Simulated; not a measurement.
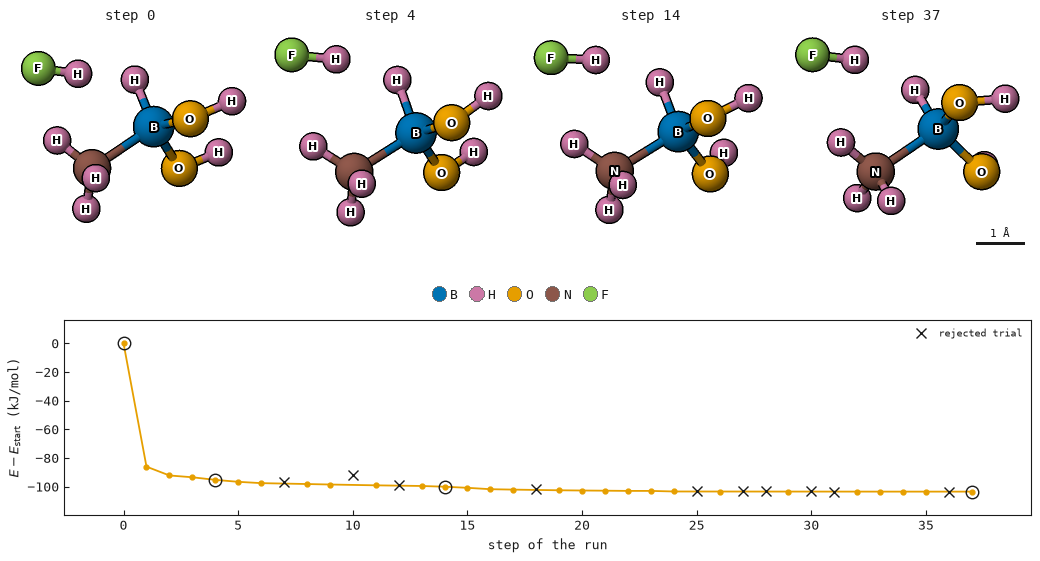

Frames of a relaxation of BNH7O2F (started from a transition state, displaced along its imaginary mode), marked on the history of the run. A ball-and-stick model, seen at a tilt.

Level of theory: RKS PBE0-D4/def2-TZVP.

Input file:
```yaml
crystal:
  periodic: [false, false, false]
  atoms:
    - {symbol: B, position_ang: [-0.283974, -0.185441, -0.404115]}
    - {symbol: H, position_ang: [0.392407, -1.117915, -0.370429]}
    - {symbol: O, position_ang: [-0.074991, 0.584831, -1.626062]}
    - {symbol: O, position_ang: [-1.652380, -0.428834, 0.016854]}
    - {symbol: H, position_ang: [0.924828, 0.392611, 1.193746]}
    - {symbol: N, position_ang: [0.237901, 0.871189, 0.751421]}
    - {symbol: H, position_ang: [1.186274, -1.069791, 0.538270]}
    - {symbol: F, position_ang: [1.741296, -1.062502, 1.180397]}
    - {symbol: H, position_ang: [-0.426772, 0.129332, -2.392091]}
    - {symbol: H, position_ang: [-2.156197, -0.918190, -0.640665]}
    - {symbol: H, position_ang: [0.608589, 1.717795, 0.336718]}
    - {symbol: H, position_ang: [-0.496881, 1.086915, 1.416056]}
basis:
  gaussian: {orbitals: def2-TZVP}
hamiltonian: {xc: pbe0, dispersion: d4}
relax: {f_tol: 0.005, max_steps: 200}
```

Run as
```bash
dft run in.yaml --threads 8 --pin off --events-out ev --progress --plain --max-ram 19148MiB
```

Question: What happens along the run?

Answer: H12 moves most after the best rigid fit: 0.64 Å. Largest moves by element: H 0.64 Å, O 0.63 Å, F 0.33 Å, B 0.11 Å, N 0.11 Å. Some distances before and after: B1–H2 1.152 → 1.255 Å, H7–F8 0.849 → 0.946 Å, H5–N6 0.947 → 1.018 Å, B1–O3 1.460 → 1.425 Å. Bond angles that change, for instance: B1–N6–H5 103.5° → 110.5°, O3–B1–N6 101.7° → 107.5°, B1–N6–H12 111.5° → 107.0°. Groups turn about B1–O3 by about 75°, B1–N6 by about 50°, B1–O4 by about 25°. The energy falls by 103.4 kJ/mol in 27 accepted moves (37 points after the start). The largest force component goes from 6.2 to 0.0042 eV/Å. The line search rejected the trial steps at points 7, 10, 12, 18, 25, 27, 28, 30 and more of the run. From step 0 to 4: F8 moves most (0.35 Å), energy −95.2 kJ/mol. From step 4 to 14: H9 moves most (0.25 Å), energy −4.77 kJ/mol. From step 14 to 37: H12 moves most (0.46 Å), energy −3.42 kJ/mol.

```csv
step,"E − E(0), kJ/mol","largest force component, eV/Å",note
0,0.00,6.2392,
1,-85.95,1.1793,
2,-92.10,0.7756,
3,-93.36,1.1493,
4,-95.18,0.7076,
5,-96.53,0.4600,
6,-97.46,0.1571,
7,-96.93,0.2351,rejected
8,-98.08,0.0567,
9,-98.42,0.0794,
10,-91.88,1.7229,rejected
11,-98.99,0.1699,
13,-99.45,0.1415,
14,-99.95,0.1605,
16,-101.69,0.1340,
17,-101.98,0.1746,
19,-102.44,0.0527,
20,-102.60,0.0687,
21,-102.73,0.1383,
23,-102.88,0.2339,
24,-103.28,0.0456,
26,-103.31,0.0352,
27,-102.93,0.2051,rejected
28,-103.28,0.1076,rejected
30,-103.28,0.0750,rejected
31,-103.34,0.0686,rejected
33,-103.37,0.0121,
34,-103.38,0.0093,
36,-103.38,0.0161,rejected
37,-103.38,0.0042,
```

The PBE0-D4/def2-TZVP run behind this (12 atoms in its input) needed 62 s of wall time on 8 threads of Arm Neoverse V1. The host was shared, so the time is rough. The program was a development build.
